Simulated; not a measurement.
# CH12O4Si4: molecular dynamics (part 1 of 3)

System: CH12O4Si4.
Method: RKS r2SCAN-D4/STO-3G.

It belongs to a series of runs on one base structure; here: dynamics from the start. Figures and captions count atoms from 1; the log counts them from 0 in places.

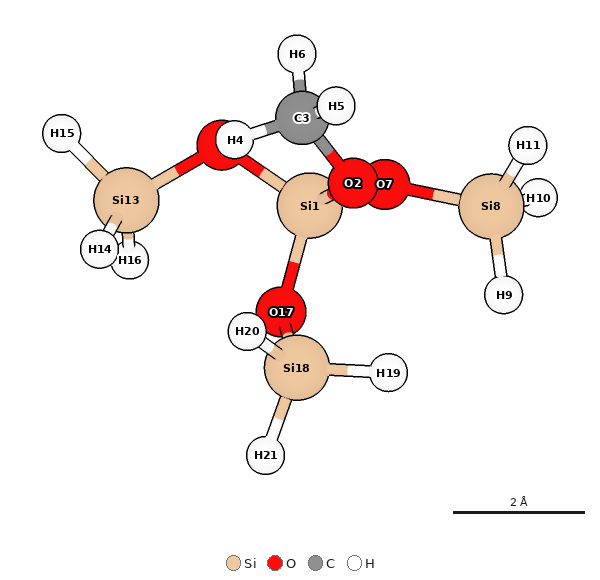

*The input geometry (ball-and-stick view, seen at a tilt; atoms are numbered from 1 in the order of the input).*

Bond lengths as drawn: C–H 1.11 Å, C–O 1.46 Å, H–Si 1.45 Å and O–Si 1.67 to 1.72 Å.

## Input
```yaml
crystal:
  periodic: [false, false, false]
  atoms:
    - { symbol: Si, position_ang: [-0.287644, -0.258044, -0.095675] }
    - { symbol: O, position_ang: [-0.123861, -0.877658, 1.502363] }
    - { symbol: C, position_ang: [-0.737826, -0.007949, 2.49852] }
    - { symbol: H, position_ang: [-1.840123, 0.093601, 2.37693] }
    - { symbol: H, position_ang: [-0.554522, -0.462979, 3.491747] }
    - { symbol: H, position_ang: [-0.314461, 1.020567, 2.515087] }
    - { symbol: O, position_ang: [1.230163, -0.054486, -0.765584] }
    - { symbol: Si, position_ang: [2.435663, -1.18991, -0.379696] }
    - { symbol: H, position_ang: [1.990284, -2.558329, -0.58057] }
    - { symbol: H, position_ang: [3.539482, -0.916082, -1.273745] }
    - { symbol: H, position_ang: [2.896379, -1.058795, 0.991033] }
    - { symbol: O, position_ang: [-1.042337, 1.234352, -0.173436] }
    - { symbol: Si, position_ang: [-2.520601, 1.295483, -1.016406] }
    - { symbol: H, position_ang: [-3.527308, 0.420135, -0.440705] }
    - { symbol: H, position_ang: [-2.972224, 2.663968, -0.888449] }
    - { symbol: H, position_ang: [-2.384226, 0.975667, -2.425847] }
    - { symbol: O, position_ang: [-1.202065, -1.377537, -0.959604] }
    - { symbol: Si, position_ang: [-1.761211, -2.737189, -0.09821] }
    - { symbol: H, position_ang: [-0.685294, -3.569475, 0.408782] }
    - { symbol: H, position_ang: [-2.63334, -2.380046, 1.007052] }
    - { symbol: H, position_ang: [-2.527426, -3.503995, -1.056984] }
basis:
  gaussian: { orbitals: STO-3G }
hamiltonian:
  xc: r2scan
  dispersion: d4
md:
  timestep: 0.25
  n_steps: 100
  ensemble: nvt_langevin
  temperature: 700.0
  initial_velocities: maxwell_boltzmann
  seed: 43592
  friction: 0.05
```

Command:
```bash
dft run input.yaml --threads 2 --pin off --max-ram 3072MiB --backend cpu --events-out ev --progress --plain --runs-dir out
```

## What the program printed
```
Engine: dft, x86_64-unknown-linux-gnu
Functional definition: r2SCAN
  parameter k0 = 0.174
  parameter k1 = 0.065
  parameter a1 = 4.9479
  exchange = r2scan_x(k0 = k0, k1 = k1, a1 = a1)
  correlation = r2scan_c
1025 factors; integrals over basis functions are off by at most 1.1e-5 eV
mean field evaluation 1: about -40430.2800 eV, gradient 4.8e1 eV
mean field evaluation 2: about -40425.6042 eV, gradient 6.4e1 eV
mean field evaluation 4: about -40437.7969 eV, gradient 4.2e0 eV
mean field evaluation 8: about -40437.7156 eV, gradient 4.0e-2 eV
mean field -40437.71563687 eV, -1486.0586399868 hartree, gradient 5.7e-5 eV, S^2 0.000000; 0 other end points of the search recorded, 0 dependent functions left out
the calculation of the forces begins
reference -40437.71564725 eV, -1486.0586403683 hartree; 53, 53 occupied and 20, 20 virtual orbitals, 1025 factors
md step     0: t =     0.00 fs  T =   666.7 K  F+E_penalty+E_count = -40437.90592870 eV  E_kin = 1.809640 eV  (24 SCF iters)
these checks for a lower state are left out or cut short: starts, cluster_reference, orbital_swaps, neighbouring_geometries, increment
1025 factors; integrals over basis functions are off by at most 1.1e-5 eV
mean field evaluation 16: about -40437.8427 eV, gradient 5.1e-1 eV
mean field -40437.70973389 eV, -1486.0584230565 hartree, gradient 9.3e-6 eV, S^2 0.000000; 0 other end points of the search recorded, 0 dependent functions left out
the calculation of the forces begins
reference -40437.70974427 eV, -1486.0584234379 hartree; 53, 53 occupied and 20, 20 virtual orbitals, 1025 factors
md step     1: t =     0.25 fs  T =   651.0 K  F+E_penalty+E_count = -40437.90007939 eV  E_kin = 1.767005 eV  (23 SCF iters)
[... from here on the SCF iterations and repeated set-up lines of each step are left out, up to the last step ...]
md step     2: t =     0.50 fs  T =   639.1 K  F+E_penalty+E_count = -40437.88379736 eV  E_kin = 1.734904 eV  (21 SCF iters)
md step     3: t =     0.75 fs  T =   663.0 K  F+E_penalty+E_count = -40437.85744663 eV  E_kin = 1.799773 eV  (22 SCF iters)
md step     4: t =     1.00 fs  T =   636.7 K  F+E_penalty+E_count = -40437.82337848 eV  E_kin = 1.728373 eV  (22 SCF iters)
md step     5: t =     1.25 fs  T =   626.9 K  F+E_penalty+E_count = -40437.78270747 eV  E_kin = 1.701669 eV  (21 SCF iters)
md step     6: t =     1.50 fs  T =   591.7 K  F+E_penalty+E_count = -40437.73546384 eV  E_kin = 1.606084 eV  (21 SCF iters)
md step     7: t =     1.75 fs  T =   554.9 K  F+E_penalty+E_count = -40437.68490552 eV  E_kin = 1.506257 eV  (21 SCF iters)
md step     8: t =     2.00 fs  T =   510.2 K  F+E_penalty+E_count = -40437.63313662 eV  E_kin = 1.385036 eV  (21 SCF iters)
md step     9: t =     2.25 fs  T =   490.4 K  F+E_penalty+E_count = -40437.58255461 eV  E_kin = 1.331215 eV  (21 SCF iters)
md step    10: t =     2.50 fs  T =   551.0 K  F+E_penalty+E_count = -40437.53158025 eV  E_kin = 1.495715 eV  (21 SCF iters)
md step    11: t =     2.75 fs  T =   526.1 K  F+E_penalty+E_count = -40437.47671083 eV  E_kin = 1.428134 eV  (21 SCF iters)
md step    12: t =     3.00 fs  T =   508.2 K  F+E_penalty+E_count = -40437.42263311 eV  E_kin = 1.379396 eV  (21 SCF iters)
md step    13: t =     3.25 fs  T =   508.6 K  F+E_penalty+E_count = -40437.37326866 eV  E_kin = 1.380483 eV  (21 SCF iters)
md step    14: t =     3.50 fs  T =   487.3 K  F+E_penalty+E_count = -40437.33517211 eV  E_kin = 1.322816 eV  (21 SCF iters)
md step    15: t =     3.75 fs  T =   458.4 K  F+E_penalty+E_count = -40437.31037441 eV  E_kin = 1.244277 eV  (21 SCF iters)
md step    16: t =     4.00 fs  T =   464.1 K  F+E_penalty+E_count = -40437.29040127 eV  E_kin = 1.259757 eV  (21 SCF iters)
md step    17: t =     4.25 fs  T =   444.8 K  F+E_penalty+E_count = -40437.27701904 eV  E_kin = 1.207356 eV  (21 SCF iters)
md step    18: t =     4.50 fs  T =   423.9 K  F+E_penalty+E_count = -40437.27003972 eV  E_kin = 1.150782 eV  (21 SCF iters)
md step    19: t =     4.75 fs  T =   444.5 K  F+E_penalty+E_count = -40437.26397139 eV  E_kin = 1.206566 eV  (22 SCF iters)
md step    20: t =     5.00 fs  T =   445.2 K  F+E_penalty+E_count = -40437.26223649 eV  E_kin = 1.208526 eV  (22 SCF iters)
md step    21: t =     5.25 fs  T =   480.5 K  F+E_penalty+E_count = -40437.26862546 eV  E_kin = 1.304294 eV  (23 SCF iters)
md step    22: t =     5.50 fs  T =   478.6 K  F+E_penalty+E_count = -40437.27808871 eV  E_kin = 1.299092 eV  (25 SCF iters)
md step    23: t =     5.75 fs  T =   469.7 K  F+E_penalty+E_count = -40437.28590886 eV  E_kin = 1.274968 eV  (22 SCF iters)
md step    24: t =     6.00 fs  T =   477.7 K  F+E_penalty+E_count = -40437.28991880 eV  E_kin = 1.296679 eV  (22 SCF iters)
md step    25: t =     6.25 fs  T =   485.5 K  F+E_penalty+E_count = -40437.28790644 eV  E_kin = 1.317853 eV  (22 SCF iters)
md step    26: t =     6.50 fs  T =   462.6 K  F+E_penalty+E_count = -40437.27844823 eV  E_kin = 1.255629 eV  (22 SCF iters)
md step    27: t =     6.75 fs  T =   442.8 K  F+E_penalty+E_count = -40437.26090842 eV  E_kin = 1.201829 eV  (22 SCF iters)
md step    28: t =     7.00 fs  T =   441.5 K  F+E_penalty+E_count = -40437.23423643 eV  E_kin = 1.198335 eV  (23 SCF iters)
md step    29: t =     7.25 fs  T =   425.9 K  F+E_penalty+E_count = -40437.20042930 eV  E_kin = 1.155994 eV  (22 SCF iters)
md step    30: t =     7.50 fs  T =   440.8 K  F+E_penalty+E_count = -40437.16274173 eV  E_kin = 1.196575 eV  (22 SCF iters)
md step    31: t =     7.75 fs  T =   448.2 K  F+E_penalty+E_count = -40437.12028041 eV  E_kin = 1.216571 eV  (22 SCF iters)
md step    32: t =     8.00 fs  T =   457.7 K  F+E_penalty+E_count = -40437.07676067 eV  E_kin = 1.242419 eV  (22 SCF iters)
md step    33: t =     8.25 fs  T =   424.5 K  F+E_penalty+E_count = -40437.03765034 eV  E_kin = 1.152399 eV  (22 SCF iters)
md step    34: t =     8.50 fs  T =   437.6 K  F+E_penalty+E_count = -40437.00376909 eV  E_kin = 1.187774 eV  (22 SCF iters)
md step    35: t =     8.75 fs  T =   413.6 K  F+E_penalty+E_count = -40436.97580915 eV  E_kin = 1.122782 eV  (22 SCF iters)
md step    36: t =     9.00 fs  T =   428.1 K  F+E_penalty+E_count = -40436.95621045 eV  E_kin = 1.162051 eV  (22 SCF iters)
md step    37: t =     9.25 fs  T =   427.5 K  F+E_penalty+E_count = -40436.94094231 eV  E_kin = 1.160422 eV  (22 SCF iters)
md step    38: t =     9.50 fs  T =   428.4 K  F+E_penalty+E_count = -40436.92379827 eV  E_kin = 1.162885 eV  (22 SCF iters)
md step    39: t =     9.75 fs  T =   478.6 K  F+E_penalty+E_count = -40436.90601180 eV  E_kin = 1.299019 eV  (22 SCF iters)
md step    40: t =    10.00 fs  T =   487.9 K  F+E_penalty+E_count = -40436.88927541 eV  E_kin = 1.324293 eV  (22 SCF iters)
md step    41: t =    10.25 fs  T =   477.5 K  F+E_penalty+E_count = -40436.87003662 eV  E_kin = 1.296213 eV  (22 SCF iters)
md step    42: t =    10.50 fs  T =   487.7 K  F+E_penalty+E_count = -40436.84425447 eV  E_kin = 1.323824 eV  (22 SCF iters)
md step    43: t =    10.75 fs  T =   477.8 K  F+E_penalty+E_count = -40436.81890507 eV  E_kin = 1.297015 eV  (22 SCF iters)
md step    44: t =    11.00 fs  T =   461.2 K  F+E_penalty+E_count = -40436.79630770 eV  E_kin = 1.251988 eV  (22 SCF iters)
md step    45: t =    11.25 fs  T =   467.9 K  F+E_penalty+E_count = -40436.77429184 eV  E_kin = 1.270008 eV  (25 SCF iters)
md step    46: t =    11.50 fs  T =   437.4 K  F+E_penalty+E_count = -40436.75152260 eV  E_kin = 1.187335 eV  (22 SCF iters)
md step    47: t =    11.75 fs  T =   439.8 K  F+E_penalty+E_count = -40436.72591564 eV  E_kin = 1.193945 eV  (23 SCF iters)
md step    48: t =    12.00 fs  T =   438.5 K  F+E_penalty+E_count = -40436.70032143 eV  E_kin = 1.190157 eV  (22 SCF iters)
md step    49: t =    12.25 fs  T =   440.2 K  F+E_penalty+E_count = -40436.67853101 eV  E_kin = 1.194906 eV  (22 SCF iters)
md step    50: t =    12.50 fs  T =   439.7 K  F+E_penalty+E_count = -40436.66172002 eV  E_kin = 1.193467 eV  (23 SCF iters)
md step    51: t =    12.75 fs  T =   420.2 K  F+E_penalty+E_count = -40436.64971909 eV  E_kin = 1.140692 eV  (22 SCF iters)
md step    52: t =    13.00 fs  T =   389.3 K  F+E_penalty+E_count = -40436.64337248 eV  E_kin = 1.056617 eV  (22 SCF iters)
md step    53: t =    13.25 fs  T =   403.2 K  F+E_penalty+E_count = -40436.64484731 eV  E_kin = 1.094335 eV  (22 SCF iters)
md step    54: t =    13.50 fs  T =   420.1 K  F+E_penalty+E_count = -40436.65517890 eV  E_kin = 1.140255 eV  (22 SCF iters)
md step    55: t =    13.75 fs  T =   407.4 K  F+E_penalty+E_count = -40436.67474963 eV  E_kin = 1.105953 eV  (22 SCF iters)
md step    56: t =    14.00 fs  T =   425.5 K  F+E_penalty+E_count = -40436.70236561 eV  E_kin = 1.154916 eV  (23 SCF iters)
md step    57: t =    14.25 fs  T =   393.0 K  F+E_penalty+E_count = -40436.73485864 eV  E_kin = 1.066813 eV  (22 SCF iters)
md step    58: t =    14.50 fs  T =   445.2 K  F+E_penalty+E_count = -40436.77071752 eV  E_kin = 1.208521 eV  (23 SCF iters)
md step    59: t =    14.75 fs  T =   485.1 K  F+E_penalty+E_count = -40436.80739403 eV  E_kin = 1.316691 eV  (22 SCF iters)
md step    60: t =    15.00 fs  T =   507.3 K  F+E_penalty+E_count = -40436.84137009 eV  E_kin = 1.377038 eV  (23 SCF iters)
md step    61: t =    15.25 fs  T =   491.8 K  F+E_penalty+E_count = -40436.87096992 eV  E_kin = 1.334945 eV  (22 SCF iters)
md step    62: t =    15.50 fs  T =   507.4 K  F+E_penalty+E_count = -40436.89645013 eV  E_kin = 1.377213 eV  (22 SCF iters)
md step    63: t =    15.75 fs  T =   500.8 K  F+E_penalty+E_count = -40436.91542309 eV  E_kin = 1.359421 eV  (22 SCF iters)
md step    64: t =    16.00 fs  T =   503.6 K  F+E_penalty+E_count = -40436.92589413 eV  E_kin = 1.366995 eV  (23 SCF iters)
md step    65: t =    16.25 fs  T =   504.4 K  F+E_penalty+E_count = -40436.92909059 eV  E_kin = 1.369261 eV  (23 SCF iters)
md step    66: t =    16.50 fs  T =   550.6 K  F+E_penalty+E_count = -40436.92563038 eV  E_kin = 1.494626 eV  (30 SCF iters)
md step    67: t =    16.75 fs  T =   570.0 K  F+E_penalty+E_count = -40436.91627602 eV  E_kin = 1.547265 eV  (25 SCF iters)
md step    68: t =    17.00 fs  T =   597.1 K  F+E_penalty+E_count = -40436.90283864 eV  E_kin = 1.620700 eV  (30 SCF iters)
md step    69: t =    17.25 fs  T =   604.5 K  F+E_penalty+E_count = -40436.88595157 eV  E_kin = 1.641023 eV  (30 SCF iters)
md step    70: t =    17.50 fs  T =   602.7 K  F+E_penalty+E_count = -40436.86742922 eV  E_kin = 1.636020 eV  (22 SCF iters)
md step    71: t =    17.75 fs  T =   564.0 K  F+E_penalty+E_count = -40436.84619163 eV  E_kin = 1.531028 eV  (23 SCF iters)
md step    72: t =    18.00 fs  T =   536.7 K  F+E_penalty+E_count = -40436.82190742 eV  E_kin = 1.456984 eV  (23 SCF iters)
md step    73: t =    18.25 fs  T =   528.9 K  F+E_penalty+E_count = -40436.80287518 eV  E_kin = 1.435568 eV  (22 SCF iters)
md step    74: t =    18.50 fs  T =   560.5 K  F+E_penalty+E_count = -40436.78920269 eV  E_kin = 1.521429 eV  (22 SCF iters)
md step    75: t =    18.75 fs  T =   583.6 K  F+E_penalty+E_count = -40436.77834245 eV  E_kin = 1.584139 eV  (22 SCF iters)
md step    76: t =    19.00 fs  T =   589.1 K  F+E_penalty+E_count = -40436.77205094 eV  E_kin = 1.599083 eV  (23 SCF iters)
md step    77: t =    19.25 fs  T =   558.3 K  F+E_penalty+E_count = -40436.76586260 eV  E_kin = 1.515445 eV  (22 SCF iters)
md step    78: t =    19.50 fs  T =   571.0 K  F+E_penalty+E_count = -40436.75859701 eV  E_kin = 1.549995 eV  (24 SCF iters)
md step    79: t =    19.75 fs  T =   563.7 K  F+E_penalty+E_count = -40436.75150829 eV  E_kin = 1.530034 eV  (23 SCF iters)
md step    80: t =    20.00 fs  T =   586.1 K  F+E_penalty+E_count = -40436.74602045 eV  E_kin = 1.591058 eV  (24 SCF iters)
md step    81: t =    20.25 fs  T =   598.4 K  F+E_penalty+E_count = -40436.74156956 eV  E_kin = 1.624313 eV  (23 SCF iters)
md step    82: t =    20.50 fs  T =   609.2 K  F+E_penalty+E_count = -40436.73691733 eV  E_kin = 1.653760 eV  (22 SCF iters)
md step    83: t =    20.75 fs  T =   631.4 K  F+E_penalty+E_count = -40436.73061288 eV  E_kin = 1.714000 eV  (23 SCF iters)
md step    84: t =    21.00 fs  T =   617.5 K  F+E_penalty+E_count = -40436.72135005 eV  E_kin = 1.676301 eV  (24 SCF iters)
md step    85: t =    21.25 fs  T =   616.3 K  F+E_penalty+E_count = -40436.71416892 eV  E_kin = 1.672989 eV  (22 SCF iters)
md step    86: t =    21.50 fs  T =   659.0 K  F+E_penalty+E_count = -40436.71215021 eV  E_kin = 1.788705 eV  (22 SCF iters)
md step    87: t =    21.75 fs  T =   643.7 K  F+E_penalty+E_count = -40436.71336868 eV  E_kin = 1.747401 eV  (22 SCF iters)
md step    88: t =    22.00 fs  T =   669.0 K  F+E_penalty+E_count = -40436.71277191 eV  E_kin = 1.815883 eV  (29 SCF iters)
md step    89: t =    22.25 fs  T =   709.5 K  F+E_penalty+E_count = -40436.70890709 eV  E_kin = 1.925926 eV  (27 SCF iters)
md step    90: t =    22.50 fs  T =   748.9 K  F+E_penalty+E_count = -40436.70482548 eV  E_kin = 2.032841 eV  (30 SCF iters)
md step    91: t =    22.75 fs  T =   803.0 K  F+E_penalty+E_count = -40436.70025574 eV  E_kin = 2.179702 eV  (29 SCF iters)
md step    92: t =    23.00 fs  T =   826.5 K  F+E_penalty+E_count = -40436.68882621 eV  E_kin = 2.243410 eV  (29 SCF iters)
md step    93: t =    23.25 fs  T =   791.3 K  F+E_penalty+E_count = -40436.66797087 eV  E_kin = 2.147988 eV  (29 SCF iters)
md step    94: t =    23.50 fs  T =   793.2 K  F+E_penalty+E_count = -40436.63862318 eV  E_kin = 2.153221 eV  (29 SCF iters)
md step    95: t =    23.75 fs  T =   797.5 K  F+E_penalty+E_count = -40436.59839159 eV  E_kin = 2.164677 eV  (28 SCF iters)
md step    96: t =    24.00 fs  T =   790.2 K  F+E_penalty+E_count = -40436.54894368 eV  E_kin = 2.145061 eV  (29 SCF iters)
md step    97: t =    24.25 fs  T =   771.7 K  F+E_penalty+E_count = -40436.49256403 eV  E_kin = 2.094729 eV  (28 SCF iters)
md step    98: t =    24.50 fs  T =   728.0 K  F+E_penalty+E_count = -40436.43227181 eV  E_kin = 1.976075 eV  (28 SCF iters)
md step    99: t =    24.75 fs  T =   695.7 K  F+E_penalty+E_count = -40436.37728278 eV  E_kin = 1.888427 eV  (28 SCF iters)
these checks for a lower state are left out or cut short: starts, cluster_reference, orbital_swaps, neighbouring_geometries, increment
1026 factors; integrals over basis functions are off by at most 2.0e-5 eV
mean field -40436.14396919 eV, -1486.0008822651 hartree, gradient 2.2e-5 eV, S^2 0.000000; 0 other end points of the search recorded, 0 dependent functions left out
the calculation of the forces begins
reference -40436.14397942 eV, -1486.0008826408 hartree; 53, 53 occupied and 20, 20 virtual orbitals, 1026 factors
1026 factors; integrals over basis functions are off by at most 2.0e-5 eV
mean field evaluation 704: about -40427.6522 eV, gradient 5.1e1 eV
mean field -40436.14396919 eV, -1486.0008822651 hartree, gradient 2.2e-5 eV, S^2 0.000000; 1 other end points of the search recorded, 0 dependent functions left out
the calculation of the forces begins
reference -40436.14397942 eV, -1486.0008826408 hartree; 53, 53 occupied and 20, 20 virtual orbitals, 1026 factors
md step   100: t =    25.00 fs  T =   659.1 K  F+E_penalty+E_count = -40436.33514709 eV  E_kin = 1.789043 eV  (27 SCF iters)
```

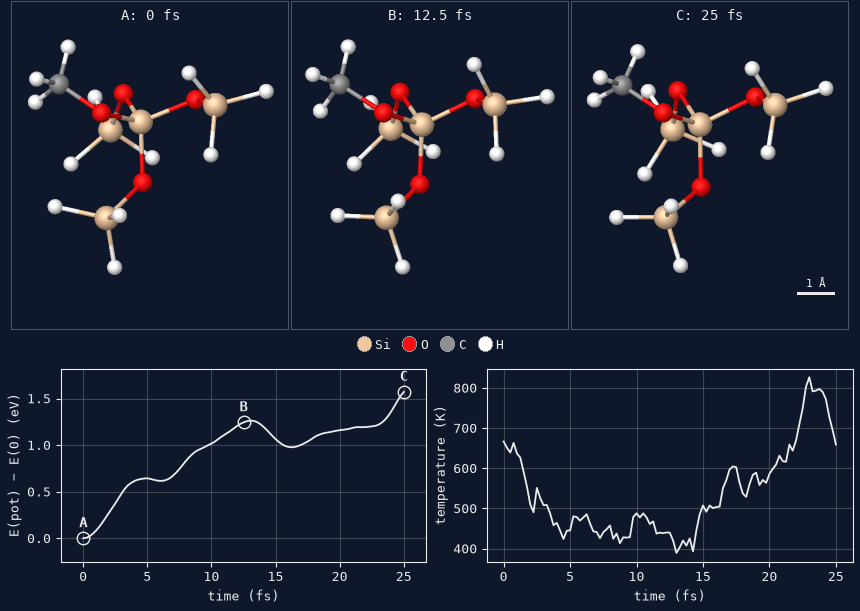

*Frames of the molecular dynamics (ball-and-stick, seen at a tilt) above the curves, on which the letters mark them.*

The trajectory kept here has 101 frames over 25 fs. The temperature starts at 667 K, ranges from 389 to 826 K and averages 588 K over the second half. The potential energy ends 1.571 eV above its first value. After an unweighted best fit of the last frame on the first, the root-mean-square displacement is 0.25 Å, and H14 has moved furthest (0.50 Å).

```
Total energy: -40436.33515732 eV, -1486.0079082990 hartree
Atom 0 at    -0.331062    -0.263695    -0.078038 Å, force     1.683392     0.114893    -0.340971 eV/Å
Atom 1 at    -0.027912    -0.871711     1.541412 Å, force    -1.344427    -0.394325    -1.492349 eV/Å
Atom 2 at    -0.709237     0.066182     2.414684 Å, force     0.039176     0.541852     2.226377 eV/Å
Atom 3 at    -1.856016     0.267705     2.416003 Å, force     1.478315    -1.007950    -0.621218 eV/Å
Atom 4 at    -0.452401    -0.350698     3.451116 Å, force    -0.381950     1.139124    -0.900034 eV/Å
Atom 5 at    -0.251364     1.071759     2.215569 Å, force    -0.284773    -0.105284     0.978176 eV/Å
Atom 6 at     1.248500     0.047807    -0.725284 Å, force    -0.787550    -1.289284     0.378521 eV/Å
Atom 7 at     2.455554    -1.181901    -0.343896 Å, force    -0.162656     3.748133    -1.091605 eV/Å
Atom 8 at     1.955013    -2.467889    -0.477329 Å, force    -0.369642    -1.816694    -0.168543 eV/Å
Atom 9 at     3.520733    -0.780487    -1.271007 Å, force    -0.299288    -0.723736     0.120959 eV/Å
Atom 10 at     2.979674    -0.884028     0.941765 Å, force     0.211862    -0.311801     0.916882 eV/Å
```

The r2SCAN-D4/STO-3G dynamics run behind this (21 atoms in its input) took 23 min on 2 threads of Intel Xeon at 2.5 GHz (Skylake/Cascade Lake), with a peak memory of 0.22 GiB. The host was shared with other jobs. The program was a development build.
